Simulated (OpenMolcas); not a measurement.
HO (charge −1): single-point calculation

HO, charge −1, computed with NEVPT2/3-21G (OpenMolcas 26.06).

A bond length was changed on purpose from its optimised value.

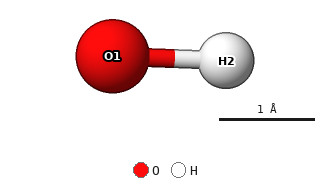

*The structure (ball-and-stick view, seen at a tilt; atoms are numbered from 1 in the order of the input).*

Key numbers:

- outcome: converged
- total energy: −74.968858 hartree
- basis functions: 11
- hardware: 1 thread of Intel Xeon (Sapphire Rapids), 16 GiB of memory available, shared host
- wall time: 1.8 s
- peak memory: 0.37 GiB

The input:
```
* HO NEVPT2
>>> EXPORT MOLCAS_PRINT=2

&gateway
  baslib = $CurrDir
  coord = struct.xyz
  basis = 3-21G
  group = NoSym

&seward

&rasscf
  fileorb = $CurrDir/step2.RasOrb
  spin = 1
  nactel = 2 0 0
  inactive = 4
  ras2 = 2
  orblisting = Nothing
  orbappear = Compact

&caspt2
  sc-nevpt2
  frozen = 1
```

File struct.xyz:
```
2

O      0.617669    -0.197690     0.318734
H     -0.411800     0.131800    -0.212500
```

Run as:
```bash
export MOLCAS_MEM=1860
pymolcas step4.input > step4.log
```

The program's output:
```
--- Start Module: gateway ---

                                              &GATEWAY

                       available to each process: 1.9 GB of memory, 1 thread

 Basis Set     1 Label: O.3-21G
 Basis set is read from library:.
 basistype.tbl is not found

 Basis Set     2 Label: H.3-21G
 Basis set is read from library:.
 basistype.tbl is not found

++    Symmetry information:
      ---------------------

                    Character Table for C1

                             E
                    a        1  x, y, xy, Rz, z, xz, Ry, yz, Rx, I
--

++    Basis set information:
      ----------------------

      Basis set label: O.3-21G.........

      Electronic valence basis set:
      ------------------
      Associated Effective Charge   8.000000 au
      Associated Actual Charge      8.000000 au
      Nuclear Model: Point charge

      Shell  nPrim  nBasis  Cartesian Spherical Contaminant
         s       6       3        X
         p       3       2        X

      Basis set label: H.3-21G.........

      Electronic valence basis set:
      ------------------
      Associated Effective Charge   1.000000 au
      Associated Actual Charge      1.000000 au
      Nuclear Model: Point charge

      Shell  nPrim  nBasis  Cartesian Spherical Contaminant
         s       3       2        X
--

++    Molecular structure info:
      -------------------------

                    ************************************************
                    **** Cartesian Coordinates / bohr, angstrom ****
                    ************************************************

     Center  Label                x              y              z                     x              y              z
        1      O1               1.167225      -0.373580       0.602320              0.617669      -0.197690       0.318734
        2      H2              -0.778189       0.249066      -0.401567             -0.411800       0.131800      -0.212500
--

            Nuclear Potential Energy              3.51495954 au

--- Stop Module: gateway /rc=_RC_ALL_IS_WELL_ ---

--- Start Module: seward ---

                                              &SEWARD

                       available to each process: 1.9 GB of memory, 1 thread

               SEWARD will generate:
                  Multipole Moment integrals up to order  2
                  Kinetic Energy integrals
                  Nuclear Attraction integrals (point charge)
                  One-Electron Hamiltonian integrals
                  Velocity integrals
                  Orbital angular momentum around (  1.0519  -0.3367   0.5428 )
                  Velocity quadrupole around (  1.0519  -0.3367   0.5428 )
                  Two-Electron Repulsion integrals

                   Integrals are discarded if absolute value <: 1.00E-14
                   Integral cutoff threshold is set to       <: 1.00E-16

            Nuclear Potential Energy              3.51495954 au

      Basis set specifications :
      Symmetry species         a
      Basis functions           11

--- Stop Module: seward /rc=_RC_ALL_IS_WELL_ ---

--- Start Module: rasscf ---

                                              &RASSCF

                       available to each process: 1.9 GB of memory, 1 thread

      Header of the ONEINT file:
      --------------------------

      OrdInt status: non-squared

      Cartesian coordinates in angstrom:
      -----------------------------------------------------
      No.  Label        X            Y            Z
      -----------------------------------------------------
       1   O1         0.61766900  -0.19769000   0.31873400
       2   H2        -0.41180000   0.13180000  -0.21250000
      -----------------------------------------------------
      Nuclear repulsion energy =    3.51495954

++    Wave function specifications:
      -----------------------------

      Number of closed shell electrons           8
      Number of electrons in active shells       2
      Max number of holes in RAS1 space          0
      Max nr of electrons in RAS3 space          0
      Number of inactive orbitals                4
      Number of active orbitals                  2
      Number of secondary orbitals               5
      Spin quantum number                      0.0
      State symmetry                             1
--

++    Orbital specifications:
      -----------------------

      Symmetry species                           1
                                                 a
      Frozen orbitals                            0
      Inactive orbitals                          4
      Active orbitals                            2
      RAS1 orbitals                              0
      RAS2 orbitals                              2
      RAS3 orbitals                              0
      Secondary orbitals                         5
      Deleted orbitals                           0
      Number of basis functions                 11
--

++    CI expansion specifications:
      ----------------------------

      Number of CSFs                             3
      Number of spin combinations                3
      Number of determinants                     4
      Number of root(s) required                 1
      Root chosen for geometry opt.              1
      CI root used                               1

      highest root included in the CI            1
      max. size of the explicit Hamiltonian      3
--

++    Optimization specifications:
      ----------------------------

      RASSCF algorithm: Conventional
      Maximum number of macro iterations       200
      Maximum number of SX iterations          100
      Threshold for RASSCF energy            1.000E-08
      Threshold for max MO rotation          1.000E-01
      Threshold for max BLB element          1.000E-04
      Level shift parameter                  5.000E-01
      Make Quasi-Newton update
--

      The MO-coefficients are taken from the file:
      step2.RasOrb
      Title: RASSCF average (pseudo-natural) orbitals

      Total molecular charge   -1.00

      ************************************************************************************************************************
      *                                            Wave function control section                                             *
      ************************************************************************************************************************

                                         RASSCF iterations: Energy and convergence statistics
                                         ----------------------------------------------------

          iter iter root      energy       change     param      element    value   shift minimum  type update hh:mm:ss
 Nr of preliminary CI iterations:   1
        1   1    3    1   -74.85851459    0.00E+00   1.20E-05    3  10 1 -2.69E-06   0.00   0.00    SX    NO    0:00:00
        2   1    3    1   -74.85851459   -1.00E-11  -4.11E-06    5   8 1  8.31E-07   0.00   0.00    SX    NO    0:00:00
        3   1    2    1   -74.85851459   -1.18E-12   1.85E-06    4   9 1  3.53E-07   0.00   0.00    SX    NO    0:00:00
        4   1    2    1   -74.85851459   -1.28E-13   9.54E-07    5   8 1  1.42E-07   0.00   0.00    SX    NO    0:00:00
      Convergence after  4 iterations
        5   1    2    1   -74.85851459   -2.70E-13   9.54E-07    4   9 1  7.09E-08   0.00   0.00    SX    NO    0:00:00

      ************************************************************************************************************************
                                                      Wave function printout:
                       occupation of active orbitals, and spin coupling of open shells (u,d: Spin up or down)
      ************************************************************************************************************************

      Note: transformation to natural orbitals
      has been made, which may change the order of the CSFs.

      printout of CI-coefficients larger than  0.05 for root  1
      energy=     -74.858515
      conf/sym  11     Coeff  Weight
             1  20   0.99868 0.99737
             3  02  -0.05131 0.00263

      Natural orbitals and occupation numbers for root  1
      sym 1:   1.994734   0.005266

      ************************************************************************************************************************
      *                                                    Final results                                                     *
      ************************************************************************************************************************

++    Final optimization conditions:
      ------------------------------

      Average CI energy                             -74.85851459
      RASSCF energy for state  1                    -74.85851459
      Super-CI energy                                -0.00000000
      RASSCF energy change                           -0.00000000
      Max change in MO coefficients              -1.618E-06
      Max non-diagonal density matrix element     9.542E-07
      Maximum BLB matrix element                  7.094E-08
      (orbital pair   4,   9 in symmetry   1)
      Norm of electronic gradient            1.184E-07
--

      Final state energy(ies):
      ------------------------

::    RASSCF root number  1 Total energy:    -74.85851459
      Von Neumann Entropy (Root   1) =  0.02635

      Mulliken population analysis for root number:  1
      -----------------------------------------------

++    Molecular charges:
      ------------------

      Mulliken charges per centre
      ---------------------------

                O1      H2
      Total    8.8534  1.1466

      N-E     -0.8534 -0.1466

      Total electronic charge=   10.000000

      Total            charge=   -1.000000
--

      Expectation values of various properties for root number:  1
      -----------------------------------------------------------

++    Molecular properties:
      ---------------------

      Charge (e):
                      =   -1.0000
      Dipole Moment (debye):
      Origin of the operator (angstrom)=    0.5566   -0.1782    0.2872
                   X=  1.8386E-01               Y= -5.8847E-02               Z=  9.4879E-02           Total=  2.1511E-01
      Center of Charge (angstrom)
                     X=    0.51836858               Y=   -0.16590809               Z=    0.26749228
      Quadrupole Moment (debye*angstrom):
      Origin of the operator (angstrom)=    0.5566   -0.1782    0.2872
                  XX= -7.6285E+00              XY= -1.3358E-03              XZ= -1.4752E-03              YY= -7.6304E+00
                  YZ=  1.6237E-03              ZZ= -7.6250E+00
      In traceless form (debye*angstrom)
                  XX= -8.2140E-04              XY= -2.0037E-03              XZ= -2.2128E-03              YY= -3.6554E-03
                  YZ=  2.4356E-03              ZZ=  4.4768E-03
--

      Average orbitals are written to the RASORB file
      Natural orbitals for root   1 are written to the RASORB.1 file
      Spin density orbitals for root   1 are written to the SPDORB.1 file

--- Stop Module: rasscf /rc=_RC_ALL_IS_WELL_ ---

--- Start Module: caspt2 ---

                                              &CASPT2

                       available to each process: 1.9 GB of memory, 1 thread

 ###############################################################################
 ###    WARNING: User changed nr of frozen orbitals.                         ###
 ###############################################################################

++    Wave function specifications:
      -----------------------------

      Number of closed shell electrons           6
      Number of electrons in active shells       2
      Max number of holes in RAS1 space          0
      Max number of electrons in RAS3 space      0
      Number of inactive orbitals                3
      Number of active orbitals                  2
      Number of secondary orbitals               5
      Spin quantum number                      0.0
      State symmetry                             1
      Number of CSFs                             3
      Number of CASSCF root(s) available         1
      NEVPT2 state passed to geometry opt.       1
      A file JOBMIX will be created
      This is a CASSCF or RASSCF reference function
--

++    Orbital specifications:
      -----------------------

      Symmetry species                           1
                                                 a
      Frozen orbitals                            1
      Inactive orbitals                          3
      Active orbitals                            2
      Secondary orbitals                         5
      Deleted orbitals                           0
      Number of basis functions                 11
--

++    NEVPT2 specifications:
      ----------------------

      Type of calculation                        SS-NEVPT2
      Internal contraction for energies          partially and strongly contracted
                                                 (PC-NEVPT2 and SC-NEVPT2)
      Denominator threshold for SC-NEVPT2        1.00E-09
      Fock operator                              state-specific
      0th-order Hamiltonian                      DYALL
      IPEA shift                                 0.00
      Real shift                                 0.00
      Imaginary shift                            0.00
      The input orbitals will be transformed to quasi-canonical
--

--------------------------------------------------------------------------------
 Estimated memory requirements:
  POLY3 :                   250070
  RHS:                      250476
  SIGMA :                   250480
  PRPCTL:                        0
 Available workspace:    232491508

++ NEVPT2 computation for group   1

********************************************************************************
 Multi-State initialization phase begins for group   1
--------------------------------------------------------------------------------
********************************************************************************
 Compute H0 matrices for state    1
--------------------------------------------------------------------------------
--------------------------------------------------------------------------------
 H0 matrices have been computed.

********************************************************************************
  NEVPT2 EQUATION SOLUTION
--------------------------------------------------------------------------------

  Total nr of NEVPT2 parameters:
   Before reduction:         620
   After  reduction:         457

 Variance of |WF0>:       0.4705043753
-----------------------------------------------------------------------------------------------------------------------------

  FINAL PC-NEVPT2 RESULT:

      Reference energy:         -74.8585145855
      E2 (Non-variational):      -0.1103446634
      E2 (Variational):          -0.1103446634
      Total energy:             -74.9688592490
      Residual norm:              0.0000000000
      Reference weight:           0.97162

      Contributions to the PC-NEVPT2 correlation energy
      Active & Virtual Only:         -0.0062715161
      One Inactive Excited:          -0.0401788932
      Two Inactive Excited:          -0.0638942541

  FINAL SC-NEVPT2 RESULT:

      Reference energy:         -74.8585145855
      E2 (Non-variational):      -0.1103437156
      E2 (Variational):          -0.1103437156
      Total energy:             -74.9688583012
      Residual norm:              0.0000000000
      Reference weight:           0.97162

      Contributions to the SC-NEVPT2 correlation energy
      Active & Virtual only:         -0.0062715161
      One Inactive Excited:          -0.0401779453
      Two Inactive Excited:          -0.0638942541

   (Skip denominator check etc. with SC-NEVPT2 wavefunction)

   (Skipping property calculation,
    use PROP keyword to activate)
--

  Total SC-NEVPT2 energies:
::    SC-NEVPT2 Root  1     Total energy:    -74.96885830

  A NEW JOBIPH FILE NAMED 'JOBMIX' IS PREPARED.
********************************************************************************
--- Stop Module: caspt2 /rc=_RC_ALL_IS_WELL_ ---

.##################.
.# Happy landing! #.
.##################.

    Timing: Wall=1.53 User=1.09 System=0.36
```
